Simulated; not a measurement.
# Run report: Ac12HCl, molecular dynamics (part 2 of 3)

The same run, continued: Ac12HCl (slab, 14 atoms in the cell); DFT PBEsol, scalar-relativistic, plane waves, PAW, no spin polarisation; cutoff 600 eV, 2×2×1 k-mesh, Fermi–Dirac smearing of 0.1 eV. One setting was made poor on purpose. The input holds or restrains some coordinates. It belongs to a series of runs on one base structure; here: dynamics from the start.

Geometry of the input (Å; fractional positions):
```
7.5095  0.0000  0.0000
3.7547  6.5034  0.0000
0.0000  0.0000  20.1315
Ac 0.1667  0.1667  0.0497
Ac 0.6667  0.1667  0.0497
Ac 0.1667  0.6667  0.0497
Ac 0.6667  0.6667  0.0497
Ac -0.1625  0.3352  0.1988
Ac 0.3352  0.3287  0.2008
Ac -0.1706  0.8366  0.2177
Ac 0.3289  0.8329  0.1984
Ac 0.0380  -0.0294  0.3640
Ac 0.5002  0.0380  0.3750
Ac -0.0246  0.4929  0.3639
Ac 0.5035  0.5005  0.3414
Cl 0.5690  0.1013  0.5282
H  0.4899  0.0139  0.5649
```

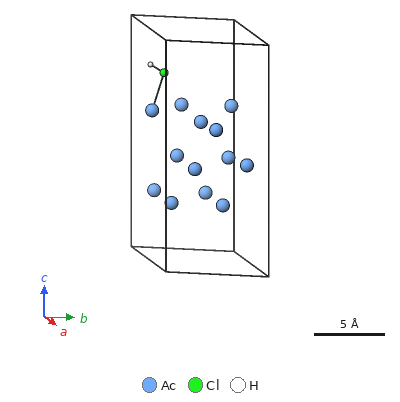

Fig. 1: The geometry at step 90 of the log (ball-and-stick view of the cell of the calculation, with the vacuum cut short, seen slightly off an axis).

Output, continued
```
md step    57: t =    28.50 fs  T =   703.4 K  F+E_penalty+E_count = -191372.29862918 eV  E_kin = 0.909153 eV  conserved = -191371.49562752 eV  (2 SCF iters)
md step    58: t =    29.00 fs  T =   701.4 K  F+E_penalty+E_count = -191372.29262999 eV  E_kin = 0.906665 eV  conserved = -191371.49555946 eV  (3 SCF iters)
md step    59: t =    29.50 fs  T =   700.5 K  F+E_penalty+E_count = -191372.28794651 eV  E_kin = 0.905455 eV  conserved = -191371.49551255 eV  (2 SCF iters)
md step    60: t =    30.00 fs  T =   701.1 K  F+E_penalty+E_count = -191372.28530193 eV  E_kin = 0.906242 eV  conserved = -191371.49550280 eV  (6 SCF iters)
md step    61: t =    30.50 fs  T =   703.4 K  F+E_penalty+E_count = -191372.28484916 eV  E_kin = 0.909178 eV  conserved = -191371.49553366 eV  (3 SCF iters)
md step    62: t =    31.00 fs  T =   706.9 K  F+E_penalty+E_count = -191372.28611616 eV  E_kin = 0.913795 eV  conserved = -191371.49559445 eV  (3 SCF iters)
md step    63: t =    31.50 fs  T =   711.1 K  F+E_penalty+E_count = -191372.28816277 eV  E_kin = 0.919155 eV  conserved = -191371.49566530 eV  (3 SCF iters)
md step    64: t =    32.00 fs  T =   714.9 K  F+E_penalty+E_count = -191372.28988041 eV  E_kin = 0.924143 eV  conserved = -191371.49572522 eV  (2 SCF iters)
md step    65: t =    32.50 fs  T =   717.8 K  F+E_penalty+E_count = -191372.29031234 eV  E_kin = 0.927788 eV  conserved = -191371.49575988 eV  (3 SCF iters)
md step    66: t =    33.00 fs  T =   719.1 K  F+E_penalty+E_count = -191372.28888276 eV  E_kin = 0.929494 eV  conserved = -191371.49576453 eV  (3 SCF iters)
md step    67: t =    33.50 fs  T =   718.8 K  F+E_penalty+E_count = -191372.28548254 eV  E_kin = 0.929133 eV  conserved = -191371.49574260 eV  (3 SCF iters)
md step    68: t =    34.00 fs  T =   717.2 K  F+E_penalty+E_count = -191372.28042248 eV  E_kin = 0.927003 eV  conserved = -191371.49570281 eV  (3 SCF iters)
md step    69: t =    34.50 fs  T =   714.6 K  F+E_penalty+E_count = -191372.27430385 eV  E_kin = 0.923700 eV  conserved = -191371.49565532 eV  (3 SCF iters)
md step    70: t =    35.00 fs  T =   711.7 K  F+E_penalty+E_count = -191372.26786265 eV  E_kin = 0.919968 eV  conserved = -191371.49560877 eV  (6 SCF iters)
md step    71: t =    35.50 fs  T =   709.1 K  F+E_penalty+E_count = -191372.26182789 eV  E_kin = 0.916547 eV  conserved = -191371.49556997 eV  (3 SCF iters)
md step    72: t =    36.00 fs  T =   707.2 K  F+E_penalty+E_count = -191372.25681437 eV  E_kin = 0.914066 eV  conserved = -191371.49554351 eV  (3 SCF iters)
md step    73: t =    36.50 fs  T =   706.3 K  F+E_penalty+E_count = -191372.25325116 eV  E_kin = 0.912969 eV  conserved = -191371.49553121 eV  (3 SCF iters)
md step    74: t =    37.00 fs  T =   706.7 K  F+E_penalty+E_count = -191372.25134085 eV  E_kin = 0.913467 eV  conserved = -191371.49553385 eV  (2 SCF iters)
md step    75: t =    37.50 fs  T =   708.3 K  F+E_penalty+E_count = -191372.25104229 eV  E_kin = 0.915521 eV  conserved = -191371.49555153 eV  (3 SCF iters)
md step    76: t =    38.00 fs  T =   710.8 K  F+E_penalty+E_count = -191372.25207208 eV  E_kin = 0.918841 eV  conserved = -191371.49558301 eV  (3 SCF iters)
md step    77: t =    38.50 fs  T =   714.0 K  F+E_penalty+E_count = -191372.25392662 eV  E_kin = 0.922912 eV  conserved = -191371.49562540 eV  (3 SCF iters)
md step    78: t =    39.00 fs  T =   717.2 K  F+E_penalty+E_count = -191372.25593024 eV  E_kin = 0.927044 eV  conserved = -191371.49567380 eV  (2 SCF iters)
md step    79: t =    39.50 fs  T =   719.8 K  F+E_penalty+E_count = -191372.25731856 eV  E_kin = 0.930457 eV  conserved = -191371.49572073 eV  (3 SCF iters)
md step    80: t =    40.00 fs  T =   721.3 K  F+E_penalty+E_count = -191372.25736237 eV  E_kin = 0.932413 eV  conserved = -191371.49575588 eV  (7 SCF iters)
md step    81: t =    40.50 fs  T =   721.3 K  F+E_penalty+E_count = -191372.25552483 eV  E_kin = 0.932370 eV  conserved = -191371.49576885 eV  (4 SCF iters)
md step    82: t =    41.00 fs  T =   719.6 K  F+E_penalty+E_count = -191372.25162425 eV  E_kin = 0.930152 eV  conserved = -191371.49575194 eV  (3 SCF iters)
md step    83: t =    41.50 fs  T =   716.4 K  F+E_penalty+E_count = -191372.24595117 eV  E_kin = 0.926059 eV  conserved = -191371.49570358 eV  (3 SCF iters)
md step    84: t =    42.00 fs  T =   712.4 K  F+E_penalty+E_count = -191372.23927580 eV  E_kin = 0.920870 eV  conserved = -191371.49563303 eV  (3 SCF iters)
md step    85: t =    42.50 fs  T =   708.4 K  F+E_penalty+E_count = -191372.23270044 eV  E_kin = 0.915694 eV  conserved = -191371.49555961 eV  (3 SCF iters)
md step    86: t =    43.00 fs  T =   705.3 K  F+E_penalty+E_count = -191372.22736592 eV  E_kin = 0.911677 eV  conserved = -191371.49550625 eV  (2 SCF iters)
md step    87: t =    43.50 fs  T =   703.7 K  F+E_penalty+E_count = -191372.22409616 eV  E_kin = 0.909646 eV  conserved = -191371.49549144 eV  (3 SCF iters)
md step    88: t =    44.00 fs  T =   703.9 K  F+E_penalty+E_count = -191372.22311793 eV  E_kin = 0.909835 eV  conserved = -191371.49552089 eV  (3 SCF iters)
md step    89: t =    44.50 fs  T =   705.4 K  F+E_penalty+E_count = -191372.22397818 eV  E_kin = 0.911804 eV  conserved = -191371.49558423 eV  (3 SCF iters)
md step    90: t =    45.00 fs  T =   707.6 K  F+E_penalty+E_count = -191372.22569804 eV  E_kin = 0.914588 eV  conserved = -191371.49566003 eV  (6 SCF iters)
md step    91: t =    45.50 fs  T =   709.4 K  F+E_penalty+E_count = -191372.22709439 eV  E_kin = 0.917012 eV  conserved = -191371.49572536 eV  (4 SCF iters)
md step    92: t =    46.00 fs  T =   710.2 K  F+E_penalty+E_count = -191372.22713326 eV  E_kin = 0.918047 eV  conserved = -191371.49576391 eV  (3 SCF iters)
md step    93: t =    46.50 fs  T =   709.5 K  F+E_penalty+E_count = -191372.22518781 eV  E_kin = 0.917065 eV  conserved = -191371.49576968 eV  (3 SCF iters)
md step    94: t =    47.00 fs  T =   707.1 K  F+E_penalty+E_count = -191372.22113712 eV  E_kin = 0.913943 eV  conserved = -191371.49574646 eV  (3 SCF iters)
md step    95: t =    47.50 fs  T =   703.3 K  F+E_penalty+E_count = -191372.21531624 eV  E_kin = 0.909022 eV  conserved = -191371.49570383 eV  (3 SCF iters)
md step    96: t =    48.00 fs  T =   698.6 K  F+E_penalty+E_count = -191372.20837329 eV  E_kin = 0.902962 eV  conserved = -191371.49565302 eV  (3 SCF iters)
md step    97: t =    48.50 fs  T =   693.6 K  F+E_penalty+E_count = -191372.20109758 eV  E_kin = 0.896571 eV  conserved = -191371.49560384 eV  (3 SCF iters)
md step    98: t =    49.00 fs  T =   689.0 K  F+E_penalty+E_count = -191372.19426495 eV  E_kin = 0.890649 eV  conserved = -191371.49556321 eV  (3 SCF iters)
md step    99: t =    49.50 fs  T =   685.3 K  F+E_penalty+E_count = -191372.18852238 eV  E_kin = 0.885868 eV  conserved = -191371.49553557 eV  (3 SCF iters)
md step   100: t =    50.00 fs  T =   682.9 K  F+E_penalty+E_count = -191372.18431408 eV  E_kin = 0.882693 eV  conserved = -191371.49552310 eV  (6 SCF iters)
md step   101: t =    50.50 fs  T =   681.8 K  F+E_penalty+E_count = -191372.18184133 eV  E_kin = 0.881343 eV  conserved = -191371.49552654 eV  (3 SCF iters)
md step   102: t =    51.00 fs  T =   682.2 K  F+E_penalty+E_count = -191372.18104759 eV  E_kin = 0.881768 eV  conserved = -191371.49554570 eV  (2 SCF iters)
md step   103: t =    51.50 fs  T =   683.6 K  F+E_penalty+E_count = -191372.18162313 eV  E_kin = 0.883661 eV  conserved = -191371.49557914 eV  (3 SCF iters)
md step   104: t =    52.00 fs  T =   685.8 K  F+E_penalty+E_count = -191372.18303107 eV  E_kin = 0.886483 eV  conserved = -191371.49562378 eV  (4 SCF iters)
md step   105: t =    52.50 fs  T =   688.2 K  F+E_penalty+E_count = -191372.18456114 eV  E_kin = 0.889515 eV  conserved = -191371.49567416 eV  (3 SCF iters)
md step   106: t =    53.00 fs  T =   690.1 K  F+E_penalty+E_count = -191372.18542071 eV  E_kin = 0.891960 eV  conserved = -191371.49572185 eV  (3 SCF iters)
md step   107: t =    53.50 fs  T =   690.9 K  F+E_penalty+E_count = -191372.18486734 eV  E_kin = 0.893073 eV  conserved = -191371.49575643 eV  (2 SCF iters)
md step   108: t =    54.00 fs  T =   690.3 K  F+E_penalty+E_count = -191372.18237408 eV  E_kin = 0.892329 eV  conserved = -191371.49576708 eV  (3 SCF iters)
md step   109: t =    54.50 fs  T =   688.2 K  F+E_penalty+E_count = -191372.17779594 eV  E_kin = 0.889591 eV  conserved = -191371.49574597 eV  (3 SCF iters)
md step   110: t =    55.00 fs  T =   684.8 K  F+E_penalty+E_count = -191372.17148152 eV  E_kin = 0.885217 eV  conserved = -191371.49569290 eV  (7 SCF iters)
md step   111: t =    55.50 fs  T =   680.8 K  F+E_penalty+E_count = -191372.16426448 eV  E_kin = 0.880048 eV  conserved = -191371.49561872 eV  (4 SCF iters)
md step   112: t =    56.00 fs  T =   677.1 K  F+E_penalty+E_count = -191372.15729325 eV  E_kin = 0.875234 eV  conserved = -191371.49554418 eV  (4 SCF iters)
md step   113: t =    56.50 fs  T =   674.6 K  F+E_penalty+E_count = -191372.15171770 eV  E_kin = 0.871925 eV  conserved = -191371.49549279 eV  (2 SCF iters)
md step   114: t =    57.00 fs  T =   673.8 K  F+E_penalty+E_count = -191372.14832862 eV  E_kin = 0.870913 eV  conserved = -191371.49548205 eV  (3 SCF iters)
md step   115: t =    57.50 fs  T =   674.9 K  F+E_penalty+E_count = -191372.14729198 eV  E_kin = 0.872372 eV  conserved = -191371.49551553 eV  (3 SCF iters)
md step   116: t =    58.00 fs  T =   677.5 K  F+E_penalty+E_count = -191372.14809497 eV  E_kin = 0.875801 eV  conserved = -191371.49558091 eV  (2 SCF iters)
md step   117: t =    58.50 fs  T =   681.0 K  F+E_penalty+E_count = -191372.14972820 eV  E_kin = 0.880203 eV  conserved = -191371.49565590 eV  (3 SCF iters)
md step   118: t =    59.00 fs  T =   684.2 K  F+E_penalty+E_count = -191372.15102018 eV  E_kin = 0.884411 eV  conserved = -191371.49571785 eV  (3 SCF iters)
SCF 120 converged in 2 iterations: F = -191372.150983 eV  dr2 = 5.72e-9
md step   119: t =    59.50 fs  T =   686.5 K  F+E_penalty+E_count = -191372.15098303 eV  E_kin = 0.887431 eV  conserved = -191371.49575187 eV  (2 SCF iters)
iter 1 solved again at ethr=3.05e-7 eV; its pass at ethr=3.10e-3 eV (dr2=7.93e-4 eV) is discarded
SCF iter   1: F=—  HF=-191372.148149 eV  |F-HF|=—  |Δ(HF+E_count)|=         —  Δρ=2.76e-4  dr2=8.17e-4  ethr=3.05e-7  ⟨swp⟩=3.0  Hψ=3666  notcnv=0
preconditioner: auto → LDOS  [metal: Δε(μ)=0.078 eV  Ē_g=11.589 eV  σ=0.100 eV  W_gap=0.19  n_scr=188 (ndim 8)  ℏωp=12.6 eV  f_vac=0.435  D(μ)=22.28/eV (n_scr^D=138)  β→1.0]
SCF iter   2: F=—  HF=-191372.148059 eV  |F-HF|=—  |Δ(HF+E_count)|=   9.00e-5  Δρ=9.06e-5  dr2=1.47e-4  ethr=3.05e-7  ⟨swp⟩=3.0  Hψ=865  notcnv=0
SCF iter   3: F=—  HF=-191372.148030 eV  |F-HF|=—  |Δ(HF+E_count)|=   2.90e-5  Δρ=4.82e-5  dr2=3.50e-5  ethr=5.65e-8  ⟨swp⟩=3.0  Hψ=888  notcnv=0
SCF iter   4: F=—  HF=-191372.148036 eV  |F-HF|=—  |Δ(HF+E_count)|=   6.86e-6  Δρ=1.23e-5  dr2=5.15e-6  ethr=1.34e-8  ⟨swp⟩=3.0  Hψ=861  notcnv=0
SCF iter   5: F=—  HF=-191372.149047 eV  |F-HF|=—  |Δ(HF+E_count)|=   1.01e-3  Δρ=4.69e-6  dr2=9.35e-7  ethr=1.98e-9  ⟨swp⟩=2.0  Hψ=877  notcnv=0
SCF iter   6: F=—  HF=-191372.149047 eV  |F-HF|=—  |Δ(HF+E_count)|=   2.58e-8  Δρ=1.52e-6  dr2=9.32e-8  ethr=3.60e-10  ⟨swp⟩=2.0  Hψ=899  notcnv=0
SCF iter   7: F=—  HF=-191372.149047 eV  |F-HF|=—  |Δ(HF+E_count)|=   1.48e-8  Δρ=9.30e-7  dr2=1.41e-8  ethr=3.58e-11  ⟨swp⟩=3.0  Hψ=924  notcnv=0
SCF iter   8: F=-191372.149047 eV  HF=-191372.149047 eV  |F-HF|=8.73e-11  |Δ(HF+E_count)|=  6.11e-10  Δρ=1.83e-7  dr2=7.70e-10  ethr=5.38e-12  ⟨swp⟩=5.0  Hψ=2062  notcnv=0
SCF 121 converged in 8 iterations: F = -191372.149047 eV  dr2 = 7.70e-10
md step   120: t =    60.00 fs  T =   687.5 K  F+E_penalty+E_count = -191372.14904746 eV  E_kin = 0.888678 eV  conserved = -191371.49575387 eV  (8 SCF iters)
```

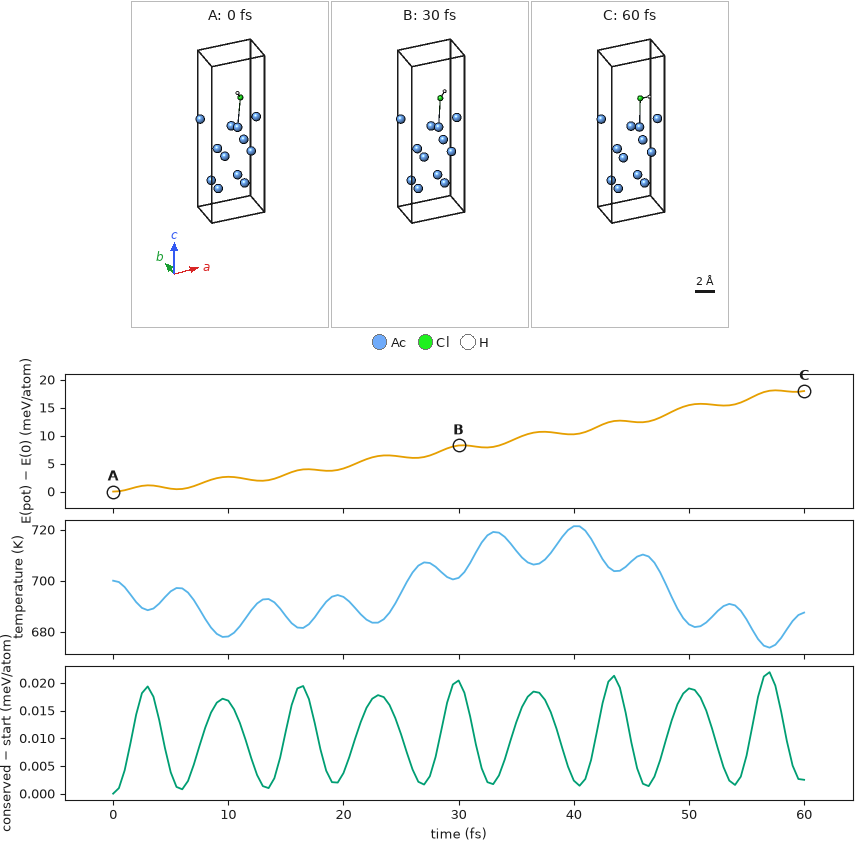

Fig. 2: Frames of the molecular dynamics (ball-and-stick, simulation cell, with the vacuum cut short, seen slightly off an axis) above the curves, on which the letters mark them. The trajectory kept here has 121 frames over 60 fs. The temperature starts at 700 K, ranges from 674 to 721 K and averages 700 K over the second half. The potential energy ends 18.0 meV/atom above its first value. The conserved quantity stays within 0.022 meV/atom. With the common drift removed, the root-mean-square displacement is 0.43 Å, and H14 has moved furthest (1.48 Å).

```
SCF converged after 8 iterations
Free energy (F): -191372.149047 eV
Harris-Foulkes:  -191372.149047 eV  (|F-HF|=8.73e-11)
Internal energy: -191371.424521 eV  (E = F + TS)
E sigma→0 (E₀):  -191371.786784 eV
Entropy (-TS):   -0.724527 eV (-51.752 meV/atom)
Fermi energy:    5.726490 eV
--- Per-component energies (eV) ---
  E_band       = -9526.528190
  E_kinetic    = 4942.719535
  E_local      = -156336.857578  (includes V_loc(G=0)·N_el)
  E_nonlocal   = 7642.035069
  E_hartree    = 71142.766325
  E_xc         = -7473.585145
  E_vxc        = -2811.125263  (∫ρ·V_xc dr)
  E_paw        = -138393.913487  (= ΣΔE_a)
  E_vpaw       = -5248.843008  (= ΣTr[D̂ρ^β])
  E_aug_tail   = 0.008045  (compensation charges beyond the density's cutoff)
  E_ewald      = 27102.470576
  E_core_change = 2.932139  (= ΣΔE_core)
  E_smearing   = -0.724527  (= −TS)
  E_closure    = -0.000000  (closes the sum)
  Σ components = -191372.149047   (vs F -191372.149047, Δ=0.00e0)
--- Forces (eV/Å), atoms counted from 1 ---
  atom   1  Ac     0.01657008    -0.00985949    -0.62362020
  atom   2  Ac     0.04742303    -0.21657804    -0.12959439
  atom   3  Ac    -0.24648406     0.14824243    -0.15851872
  atom   4  Ac     0.13344436     0.11345217    -0.14380701
  atom   5  Ac    -0.46460038     0.16495536     0.33502724
  atom   6  Ac     0.56321070     0.04285728     0.44230782
  atom   7  Ac     0.04993624    -0.01041827    -0.02529889
  atom   8  Ac     0.10216737    -0.25028406     0.25040688
  atom   9  Ac     0.04582461     0.43380128    -0.00541219
  atom  10  Ac    -0.41728777     0.21679274    -0.12584731
  atom  11  Ac    -0.15057533    -0.17840836     0.08431570
  atom  12  Ac     0.33113895    -0.45136836    -0.09155084
  atom  13  Cl    -0.01450428    -0.02483047     0.23795693
  atom  14  H      0.00373843     0.02164314    -0.04636089
  max |Σ_I F_I| component: 4.13e-6 eV/Å
--- MD trajectory: 120 steps, t = 0.0 → 60.0 fs ---
  final state: T = 687.5 K   F+E_penalty+E_count = -191372.14904746 eV   E_kin = 0.888678 eV
  conserved energy: peak-to-peak 3.066e-4 eV (2.190e-5 eV/atom) over 60.0 fs
```

Trajectory as extended XYZ (Å, eV, eV/Å), 15 of the 121 frames kept, from step=0 to step=120
```
14
Lattice="7.5095 0.0000 0.0000 3.7547 6.5034 0.0000 0.0000 0.0000 20.1315" Properties=species:S:1:pos:R:3:forces:R:3 step=0 time_fs=0.0 energy=-191372.40061 temperature=700.0
Ac    1.8774    1.0839    1.0000    0.0047   0.0338  -0.2192
Ac    5.6321    1.0839    1.0000    0.0232  -0.1279   0.0810
Ac    3.7547    4.3356    1.0000   -0.1387   0.0302   0.0801
Ac    7.5095    4.3356    1.0000    0.1148   0.0689   0.0500
Ac    0.0383    2.1797    4.0014    0.0073  -0.0023  -0.0223
Ac    3.7512    2.1376    4.0429   -0.0059   0.0009  -0.0011
Ac    1.8598    5.4408    4.3821   -0.0012  -0.0032  -0.0054
Ac    5.5973    5.4169    3.9940   -0.0068   0.0070   0.0021
Ac    0.1747   -0.1912    7.3279   -0.0165  -0.0016   0.0044
Ac    3.8988    0.2470    7.5493    0.0055   0.0031   0.0020
Ac    1.6658    3.2055    7.3255    0.0103   0.0023   0.0047
Ac    5.6606    3.2552    6.8733    0.0058  -0.0073   0.0244
Cl    4.6533    0.6589   10.6331   -0.0317  -0.0175   0.0303
H     3.7311    0.0901   11.3725    0.0293   0.0135  -0.0310
14
Lattice="7.5095 0.0000 0.0000 3.7547 6.5034 0.0000 0.0000 0.0000 20.1315" Properties=species:S:1:pos:R:3:forces:R:3 step=9 time_fs=4.5 energy=-191372.39086 temperature=693.6
Ac    1.8774    1.0839    1.0000    0.0046   0.0321  -0.2459
Ac    5.6321    1.0839    1.0000    0.0252  -0.1343   0.0638
Ac    3.7547    4.3356    1.0000   -0.1483   0.0393   0.0652
Ac    7.5095    4.3356    1.0000    0.1166   0.0739   0.0388
Ac    0.0424    2.1796    3.9915   -0.0293   0.0114   0.0080
Ac    3.7405    2.1437    4.0308    0.0405   0.0063   0.0351
Ac    1.8567    5.4487    4.3772    0.0047   0.0004  -0.0088
Ac    5.5960    5.4187    3.9915    0.0005  -0.0226   0.0217
Ac    0.1785   -0.2005    7.3289   -0.0100   0.0386   0.0114
Ac    3.9128    0.2397    7.5509   -0.0459   0.0109  -0.0340
Ac    1.6767    3.2052    7.3086   -0.0062  -0.0195   0.0049
Ac    5.6611    3.2608    6.8700    0.0262  -0.0459   0.0048
Cl    4.6627    0.6729   10.6153    0.3862   0.2899  -0.2900
H     3.8801    0.0582   11.4360   -0.3648  -0.2806   0.3249
14
Lattice="7.5095 0.0000 0.0000 3.7547 6.5034 0.0000 0.0000 0.0000 20.1315" Properties=species:S:1:pos:R:3:forces:R:3 step=17 time_fs=8.5 energy=-191372.37109 temperature=681.6
Ac    1.8774    1.0839    1.0000    0.0039   0.0310  -0.2708
Ac    5.6321    1.0839    1.0000    0.0278  -0.1398   0.0489
Ac    3.7547    4.3356    1.0000   -0.1567   0.0483   0.0504
Ac    7.5095    4.3356    1.0000    0.1175   0.0781   0.0285
Ac    0.0460    2.1795    3.9827   -0.0587   0.0213   0.0347
Ac    3.7310    2.1492    4.0201    0.0783   0.0107   0.0663
Ac    1.8539    5.4557    4.3729    0.0111   0.0035  -0.0131
Ac    5.5949    5.4202    3.9893    0.0062  -0.0496   0.0370
Ac    0.1819   -0.2087    7.3298   -0.0123   0.0802   0.0273
Ac    3.9253    0.2332    7.5523   -0.0766   0.0198  -0.0019
Ac    1.6864    3.2049    7.2935   -0.0209  -0.0397   0.0087
Ac    5.6616    3.2657    6.8671    0.0439  -0.0817   0.0007
Cl    4.6723    0.6863   10.5986   -0.3511  -0.3825   0.5739
H     3.9673   -0.0020   11.5273    0.3878   0.4003  -0.5907
```

The PBEsol dynamics run behind this (14 atoms in its input) took 21 min of wall time on 4 threads of Intel Xeon Platinum 8488C (Sapphire Rapids), with a peak memory of 6.6 GiB. The command was `dft run input.yaml --threads 4 --pin off --max-ram 10240MiB --backend cpu --events-out ev --progress --plain --runs-dir out`. The host was shared, so the time is rough. The program was a development build.
